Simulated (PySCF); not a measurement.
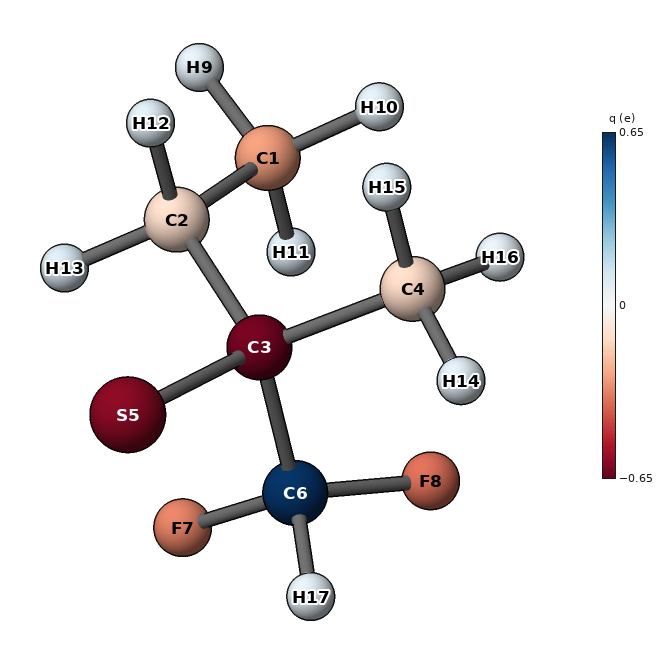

Atoms are coloured by their Mulliken charges. Charge −1, singlet. The geometry was computed by an optimisation with GFN2-xTB. No frequency run is at hand to confirm it as a minimum. Method: PBE0/pcSseg-1, gas phase (PySCF 2.14.0).

List the Mulliken charges.

```
atom  value (e)
  C1      −0.27
  C2      −0.12
  C3      −0.62
  C4      −0.13
  S5      −0.59
  C6       0.64
  F7      −0.32
  F8      −0.36
  H9       0.08
 H10       0.08
 H11       0.10
 H12       0.09
 H13       0.10
 H14       0.09
 H15       0.09
 H16       0.07
 H17       0.07
```

Mulliken values depend strongly on the basis set and can even reverse the polarity of a bond.

The PBE0/pcSseg-1 NMR shielding run behind this (17 atoms in its input) took 31 s on one thread (processor not recorded).
